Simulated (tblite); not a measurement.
**CH11Cl4FS4Si6: geometry relaxation (part 1 of 2)**

The run: geometry relaxation of CH11Cl4FS4Si6. Method and program: GFN2-xTB geometry optimisation, gas phase (tblite 0.8.0).

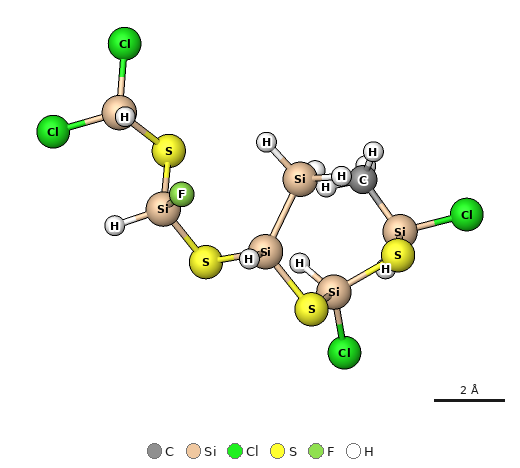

**Figure 1.** The structure as given in the input (ball-and-stick view, seen at a tilt).

Input file:
```
{"job": {"xc": "GFN2-xTB", "basis": "xTB", "kind": "relax"}, "charge": 0, "multiplicity": 1}
C     -3.222000     1.744100     0.346600
Si    -4.266500     0.839500    -0.887200
Cl    -5.600700     2.134900    -1.698000
S     -3.044600     0.073900    -2.461000
Si    -2.403900    -1.661100    -1.385400
Cl    -3.917500    -3.033000    -1.312700
S     -0.788300    -2.510000    -2.492700
Si     0.860300    -1.608800    -1.449200
Si     0.873700     0.704600    -1.469300
S      0.945300    -2.533500     0.480400
Si     2.822500    -1.739000     1.093100
F      3.652000    -1.223300    -0.166200
S      2.387700    -0.079500     2.351800
Si     4.453100     0.228200     2.765600
Cl     4.686300     2.112900     3.545500
Cl     5.063900    -1.044700     4.251700
H     -2.654500     2.551200    -0.124600
H     -3.855100     2.200300     1.121700
H     -2.521200     1.089200     0.859900
H     -5.038000    -0.241900    -0.225300
H     -2.012200    -1.284700    -0.010900
H      2.052400    -2.084200    -2.185400
H     -0.297800     1.204800    -0.682500
H      0.790500     1.233800    -2.855800
H      2.105500     1.226000    -0.816000
H      3.576200    -2.772700     1.831900
H      5.333000     0.101900     1.586300
```

The first line tells a small driver script what to run in tblite; the rest is the geometry in Å.

Run on 1 CPU thread, shared host.

Launch command:
```bash
OMP_NUM_THREADS=1 python <driver script> task.json out
```

Output:
```
step      E/eV     max force
  0   -1482.38182    1.518
  1   -1482.53110    0.968
  2   -1482.61629    0.468
  3   -1482.63830    0.399
  4   -1482.67705    0.439
  5   -1482.69752    0.352
  6   -1482.72100    0.306
  7   -1482.73463    0.320
  8   -1482.74330    0.208
  9   -1482.74812    0.136
 10   -1482.75268    0.129
 11   -1482.75769    0.198
 12   -1482.76335    0.257
 13   -1482.76881    0.227
 14   -1482.77301    0.134
 15   -1482.77574    0.120
 16   -1482.77819    0.178
 17   -1482.78133    0.202
 18   -1482.78498    0.160
 19   -1482.78863    0.133
 20   -1482.79168    0.106
 21   -1482.79401    0.120
 22   -1482.79607    0.146
 23   -1482.79826    0.140
 24   -1482.80044    0.110
 25   -1482.80233    0.108
 26   -1482.80396    0.091
 27   -1482.80542    0.086
 28   -1482.80685    0.076
 29   -1482.80823    0.077
 30   -1482.80929    0.072
 31   -1482.81002    0.057
 32   -1482.81062    0.057
 33   -1482.81128    0.060
 34   -1482.81213    0.071
 35   -1482.81315    0.078
 36   -1482.81405    0.061
 37   -1482.81461    0.045
 38   -1482.81495    0.042
 39   -1482.81531    0.051
 40   -1482.81590    0.062
 41   -1482.81686    0.079
 42   -1482.81818    0.102
 43   -1482.81951    0.110
 44   -1482.82050    0.078
 45   -1482.82120    0.049
 46   -1482.82188    0.060
 47   -1482.82283    0.102
 48   -1482.82425    0.135
 49   -1482.82615    0.131
 50   -1482.82811    0.097
 51   -1482.82966    0.076
 52   -1482.83075    0.065
 53   -1482.83174    0.096
 54   -1482.83302    0.115
 55   -1482.83456    0.106
 56   -1482.83604    0.065
 57   -1482.83726    0.061
 58   -1482.83847    0.072
 59   -1482.83991    0.086
 60   -1482.84133    0.087
 61   -1482.84252    0.085
 62   -1482.84367    0.068
 63   -1482.84449    0.058
 64   -1482.84514    0.056
 65   -1482.84662    0.083
 66   -1482.84836    0.102
 67   -1482.85012    0.079
 68   -1482.85157    0.071
 69   -1482.85284    0.067
 70   -1482.85410    0.076
 71   -1482.85545    0.085
 72   -1482.85677    0.097
 73   -1482.85753    0.074
 74   -1482.85848    0.064
 75   -1482.85906    0.047
 76   -1482.85991    0.044
 77   -1482.86038    0.051
 78   -1482.86152    0.065
 79   -1482.86249    0.058
 80   -1482.86337    0.049
 81   -1482.86394    0.055
 82   -1482.86450    0.058
 83   -1482.86517    0.062
 84   -1482.86598    0.059
 85   -1482.86688    0.067
 86   -1482.86777    0.070
 87   -1482.86861    0.065
 88   -1482.86946    0.068
 89   -1482.87042    0.066
 90   -1482.87140    0.048
 91   -1482.87202    0.049
 92   -1482.87262    0.055
 93   -1482.87315    0.076
 94   -1482.87375    0.076
 95   -1482.87431    0.051
 96   -1482.87475    0.044
 97   -1482.87507    0.032
 98   -1482.87507    0.032
 99   -1482.87521    0.026
100   -1482.87555    0.035
101   -1482.87570    0.040
102   -1482.87615    0.047
103   -1482.87645    0.035
104   -1482.87670    0.034
105   -1482.87691    0.032
106   -1482.87718    0.037
107   -1482.87753    0.050
108   -1482.87802    0.055
109   -1482.87859    0.060
110   -1482.87914    0.048
111   -1482.87955    0.045
112   -1482.87983    0.034
113   -1482.88007    0.029
114   -1482.88040    0.041
115   -1482.88091    0.060
116   -1482.88151    0.076
117   -1482.88198    0.060
118   -1482.88224    0.034
119   -1482.88242    0.033
120   -1482.88262    0.034
121   -1482.88287    0.039
122   -1482.88313    0.037
123   -1482.88339    0.041
124   -1482.88365    0.034
125   -1482.88395    0.038
126   -1482.88428    0.036
127   -1482.88461    0.041
128   -1482.88494    0.048
129   -1482.88526    0.041
130   -1482.88561    0.050
131   -1482.88601    0.047
132   -1482.88646    0.060
133   -1482.88694    0.056
134   -1482.88736    0.067
135   -1482.88771    0.056
136   -1482.88805    0.044
137   -1482.88840    0.057
138   -1482.88877    0.054
139   -1482.88918    0.062
140   -1482.88956    0.048
141   -1482.88988    0.037
142   -1482.89013    0.031
143   -1482.89033    0.033
144   -1482.89056    0.034
145   -1482.89085    0.045
146   -1482.89118    0.043
147   -1482.89146    0.037
148   -1482.89165    0.034
149   -1482.89180    0.032
150   -1482.89195    0.036
151   -1482.89210    0.031
152   -1482.89225    0.042
153   -1482.89239    0.031
154   -1482.89257    0.041
155   -1482.89279    0.050
156   -1482.89300    0.041
157   -1482.89322    0.033
158   -1482.89340    0.025
159   -1482.89358    0.037
160   -1482.89378    0.043
161   -1482.89404    0.042
162   -1482.89439    0.049
163   -1482.89473    0.035
164   -1482.89496    0.029
165   -1482.89511    0.029
166   -1482.89526    0.032
167   -1482.89551    0.045
168   -1482.89589    0.047
169   -1482.89633    0.048
170   -1482.89672    0.040
171   -1482.89706    0.042
172   -1482.89744    0.050
173   -1482.89797    0.063
174   -1482.89864    0.060
175   -1482.89940    0.060
176   -1482.90005    0.086
177   -1482.90093    0.122
178   -1482.90195    0.096
179   -1482.90409    0.071
180   -1482.90480    0.073
181   -1482.90624    0.057
182   -1482.90688    0.102
183   -1482.90763    0.058
184   -1482.90823    0.059
185   -1482.90922    0.058
186   -1482.91026    0.073
187   -1482.91145    0.083
188   -1482.91245    0.064
189   -1482.91314    0.048
190   -1482.91358    0.054
191   -1482.91402    0.062
192   -1482.91454    0.051
193   -1482.91545    0.051
194   -1482.91581    0.040
195   -1482.91628    0.037
196   -1482.91653    0.029
197   -1482.91675    0.042
198   -1482.91698    0.032
199   -1482.91733    0.034
200   -1482.91762    0.033
201   -1482.91782    0.030
202   -1482.91798    0.034
203   -1482.91817    0.030
204   -1482.91852    0.029
205   -1482.91878    0.035
206   -1482.91914    0.040
207   -1482.91944    0.034
208   -1482.91974    0.035
209   -1482.92007    0.037
210   -1482.92045    0.058
211   -1482.92080    0.061
212   -1482.92106    0.040
213   -1482.92124    0.029
214   -1482.92139    0.027
215   -1482.92155    0.044
216   -1482.92172    0.041
217   -1482.92194    0.034
218   -1482.92209    0.040
219   -1482.92234    0.038
220   -1482.92254    0.036
221   -1482.92274    0.035
222   -1482.92297    0.035
223   -1482.92329    0.042
224   -1482.92375    0.070
225   -1482.92432    0.088
226   -1482.92485    0.077
227   -1482.92523    0.043
228   -1482.92548    0.030
229   -1482.92566    0.033
230   -1482.92582    0.034
231   -1482.92600    0.033
232   -1482.92621    0.034
233   -1482.92642    0.031
234   -1482.92664    0.031
235   -1482.92684    0.030
236   -1482.92702    0.030
237   -1482.92720    0.030
238   -1482.92737    0.038
239   -1482.92755    0.038
240   -1482.92772    0.025
241   -1482.92789    0.029
242   -1482.92804    0.027
243   -1482.92818    0.026
244   -1482.92830    0.024
245   -1482.92842    0.021
246   -1482.92856    0.029
247   -1482.92874    0.035
248   -1482.92894    0.034
249   -1482.92915    0.039
250   -1482.92933    0.031
251   -1482.92948    0.027
252   -1482.92963    0.025
253   -1482.92978    0.027
254   -1482.92993    0.026
255   -1482.93007    0.025
256   -1482.93023    0.028
257   -1482.93037    0.026
258   -1482.93047    0.026
259   -1482.93056    0.017
260   -1482.93067    0.025
261   -1482.93080    0.031
262   -1482.93104    0.043
263   -1482.93133    0.047
264   -1482.93161    0.036
265   -1482.93184    0.033
266   -1482.93207    0.038
267   -1482.93233    0.052
268   -1482.93261    0.051
269   -1482.93285    0.038
270   -1482.93302    0.028
271   -1482.93318    0.030
272   -1482.93335    0.037
273   -1482.93355    0.039
274   -1482.93376    0.034
275   -1482.93394    0.043
276   -1482.93413    0.033
277   -1482.93432    0.025
278   -1482.93453    0.023
279   -1482.93464    0.025
280   -1482.93489    0.036
281   -1482.93514    0.044
282   -1482.93541    0.036
283   -1482.93566    0.042
284   -1482.93591    0.043
285   -1482.93618    0.035
286   -1482.93646    0.041
287   -1482.93678    0.042
288   -1482.93717    0.046
289   -1482.93761    0.059
290   -1482.93801    0.056
291   -1482.93844    0.049
292   -1482.93885    0.037
293   -1482.93951    0.046
294   -1482.94003    0.061
295   -1482.94084    0.066
296   -1482.94149    0.060
297   -1482.94214    0.052
298   -1482.94284    0.045
299   -1482.94376    0.066
300   -1482.94478    0.092
301   -1482.94477    0.103
302   -1482.94626    0.068
303   -1482.94682    0.046
304   -1482.94801    0.056
305   -1482.94849    0.049
306   -1482.94938    0.068
307   -1482.95003    0.061
308   -1482.95088    0.071
309   -1482.95191    0.073
310   -1482.95288    0.077
311   -1482.95386    0.095
312   -1482.95472    0.072
313   -1482.95596    0.073
314   -1482.95687    0.072
315   -1482.95879    0.079
316   -1482.96044    0.091
317   -1482.96159    0.096
318   -1482.96251    0.139
319   -1482.96377    0.062
320   -1482.96510    0.061
321   -1482.96675    0.061
322   -1482.96814    0.071
323   -1482.96943    0.083
324   -1482.97092    0.088
325   -1482.97273    0.088
326   -1482.97441    0.130
327   -1482.97643    0.104
328   -1482.97848    0.070
329   -1482.97998    0.065
330   -1482.98089    0.060
331   -1482.98287    0.082
332   -1482.98450    0.083
333   -1482.98615    0.081
334   -1482.98750    0.068
335   -1482.98891    0.104
336   -1482.99026    0.084
337   -1482.99163    0.059
338   -1482.99254    0.063
339   -1482.99351    0.073
340   -1482.99471    0.092
341   -1482.99617    0.115
342   -1482.99777    0.094
343   -1482.99919    0.082
344   -1483.00035    0.077
345   -1483.00144    0.074
346   -1483.00270    0.091
347   -1483.00419    0.089
348   -1483.00581    0.064
349   -1483.00684    0.058
350   -1483.00752    0.052
351   -1483.00818    0.073
352   -1483.00895    0.074
353   -1483.00982    0.055
354   -1483.01063    0.053
355   -1483.01127    0.047
356   -1483.01175    0.055
357   -1483.01215    0.047
358   -1483.01245    0.035
359   -1483.01270    0.031
360   -1483.01291    0.033
361   -1483.01312    0.035
362   -1483.01333    0.032
363   -1483.01350    0.035
364   -1483.01366    0.031
365   -1483.01384    0.032
366   -1483.01402    0.035
367   -1483.01420    0.031
368   -1483.01434    0.026
369   -1483.01447    0.027
370   -1483.01462    0.034
371   -1483.01483    0.042
372   -1483.01509    0.044
373   -1483.01538    0.046
374   -1483.01565    0.034
375   -1483.01587    0.035
376   -1483.01607    0.038
377   -1483.01630    0.045
378   -1483.01660    0.054
379   -1483.01695    0.045
380   -1483.01728    0.045
381   -1483.01753    0.044
382   -1483.01772    0.033
383   -1483.01790    0.038
384   -1483.01815    0.037
385   -1483.01844    0.046
386   -1483.01872    0.052
387   -1483.01893    0.037
388   -1483.01909    0.028
389   -1483.01925    0.023
390   -1483.01941    0.033
391   -1483.01955    0.032
392   -1483.01967    0.022
393   -1483.01978    0.023
```

Run time: the GFN2-xTB geometry optimisation behind this (27 atoms in its input) took 27 s of wall time on one thread of Arm Neoverse V1. The machine was shared with other jobs, which can slow a run.
